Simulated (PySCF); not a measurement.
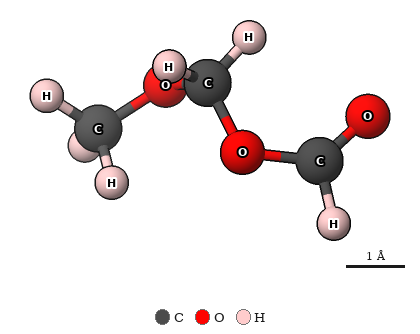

*The input geometry (ball-and-stick view, seen at a tilt).*

**NMR shielding calculation, with input and output: C$_{3}$H$_{6}$O$_{3}$**

System: C$_{3}$H$_{6}$O$_{3}$ (methoxymethyl formate), SMILES COCOC=O.
Method: GIAO PBE0/pcSseg-1 NMR shielding, non-relativistic, gas phase (PySCF 2.14.0).

The geometry comes from this level: GFN2-xTB, MD frame at 625 fs, 200 K. It belongs to a series of runs on one base structure; here: MD frame at 625 fs, 200 K. Figures and captions count atoms from 1; the log counts them from 0 in places.

Input
```
{"job": {"kind": "nmr", "xc": "PBE0", "basis": "pcSseg-1", "pop": false}, "charge": 0, "multiplicity": 1}
C     -2.192500    -1.125800     0.533400
O     -1.512700    -0.097400    -0.095000
C     -0.525600     0.538900     0.616200
O      0.591300    -0.239700     0.859600
C      1.728900    -0.015400     0.172800
O      2.006000     0.818700    -0.624000
H     -1.422900    -1.705300     1.096300
H     -3.035900    -0.752600     1.198600
H     -2.609800    -1.789600    -0.219100
H     -0.312300     1.389500    -0.030200
H     -0.914800     0.868700     1.607200
H      2.466800    -0.825600     0.474800
```

The first line tells a small driver script what to run in PySCF; the rest is the geometry in Å.

Run on 1 CPU thread, shared host.

Launch command:
```bash
OMP_NUM_THREADS=1 python <driver script> task.json out
```

What the program printed
```
coarse grid: 10240 points
cycle   1  E = -342.9298811999  dE =  1.035e+00  |g| = 9.645e-01  |ddm| = 2.913e+00
cycle   2  E = -342.5593657325  dE =  3.705e-01  |g| = 1.713e+00  |ddm| = 1.527e+00
cycle   3  E = -343.0822514646  dE = -5.229e-01  |g| = 2.951e-01  |ddm| = 1.106e+00
cycle   4  E = -343.0970127651  dE = -1.476e-02  |g| = 8.362e-02  |ddm| = 2.065e-01
cycle   5  E = -343.0981562143  dE = -1.143e-03  |g| = 1.285e-02  |ddm| = 4.396e-02
cycle   6  E = -343.0981836697  dE = -2.746e-05  |g| = 5.843e-03  |ddm| = 1.034e-02
cycle   7  E = -343.0981900886  dE = -6.419e-06  |g| = 1.401e-03  |ddm| = 3.839e-03
final grid: 99480 points
cycle   8  E = -343.1654142263  dE = -1.145e-05  |g| = 1.427e-02  |ddm| = 1.698e-02
cycle   9  E = -343.1653668216  dE =  4.740e-05  |g| = 2.186e-02  |ddm| = 1.705e-02
cycle  10  E = -343.1654472952  dE = -8.047e-05  |g| = 2.967e-03  |ddm| = 1.115e-02
cycle  11  E = -343.1654488639  dE = -1.569e-06  |g| = 3.383e-04  |ddm| = 1.653e-03
cycle  12  E = -343.1654488842  dE = -2.036e-08  |g| = 1.078e-04  |ddm| = 2.800e-04
cycle  13  E = -343.1654488867  dE = -2.493e-09  |g| = 2.107e-05  |ddm| = 7.798e-05
cycle  14  E = -343.1654488868  dE = -6.321e-11  |g| = 1.027e-05  |ddm| = 1.930e-05
```

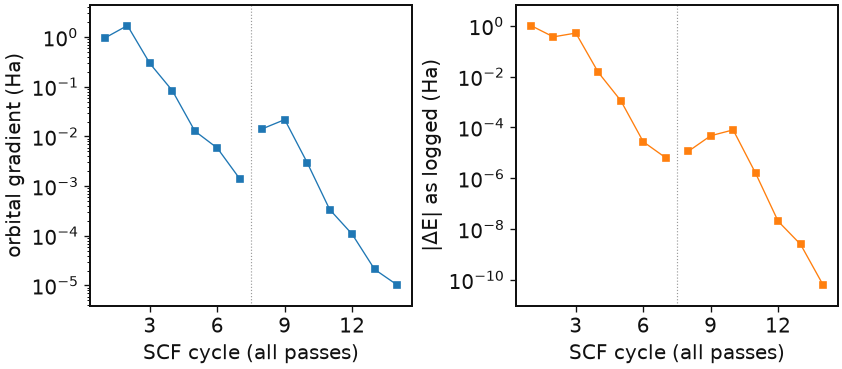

*Convergence of the self-consistent field: orbital gradient and size of the energy change against the SCF cycle. The dotted line marks the change from a coarse to the final integration grid.*

The first 7 cycles use a coarse grid, the final grid takes over at cycle 8, and the field converges after 14 cycles in all.

```
converged SCF energy = -343.1654488868

GIAO shielding tensors (ppm)
atom      isotropic    diamagn.    paramagn.     s11        s22        s33       span
  0 C      129.809     246.303    -116.494     94.730    115.210    179.487     84.757
  1 O      281.929     398.106    -116.177    195.133    313.151    337.501    142.368
  2 C      102.879     243.545    -140.665     71.635    103.256    133.746     62.111
  3 O      115.394     400.660    -285.265    -79.241    182.486    242.937    322.178
  4 C       23.339     245.898    -222.558    -84.914     69.913     85.018    169.932
  5 O     -106.348     400.882    -507.229   -416.380   -209.897    307.234    723.615
  6 H       27.247      29.451      -2.205     22.337     26.637     32.767     10.430
  7 H       27.348      27.033       0.314     23.418     25.245     33.380      9.962
  8 H       27.916      29.026      -1.110     24.214     26.001     33.531      9.316
  9 H       25.550      31.045      -5.495     20.840     25.952     29.859      9.020
 10 H       26.991      29.422      -2.432     22.119     27.242     31.612      9.493
 11 H       23.107      25.890      -2.783     18.264     23.653     27.403      9.139
```

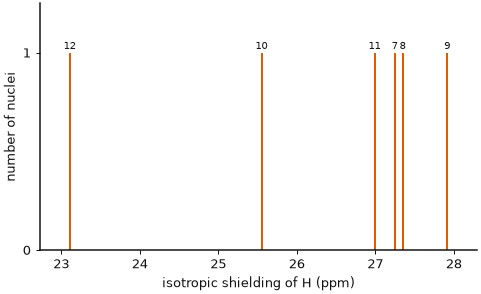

*Isotropic shieldings of the hydrogen nuclei in this fixed geometry, labelled by atom number; shielding grows to the right, so chemical shift grows to the left.*

The least shielded is H12 (23.1 ppm), the most shielded H9 (27.9 ppm).

Key numbers

| quantity | value |
| --- | --- |
| outcome | converged |
| total energy | −343.165449 hartree |
| HOMO | −8.10 eV |
| LUMO | −0.04 eV |
| dipole moment | 2.76 D |
| isotropic shielding, C | 23.3 to 129.8 ppm |
| isotropic shielding, O | −106.3 to 281.9 ppm |
| isotropic shielding, H | 23.1 to 27.9 ppm |
| wall time | 27 s |
| peak memory | 0.65 GiB |

Hardware used: one thread of Intel Xeon at 2.5 GHz. The machine was shared with other jobs.
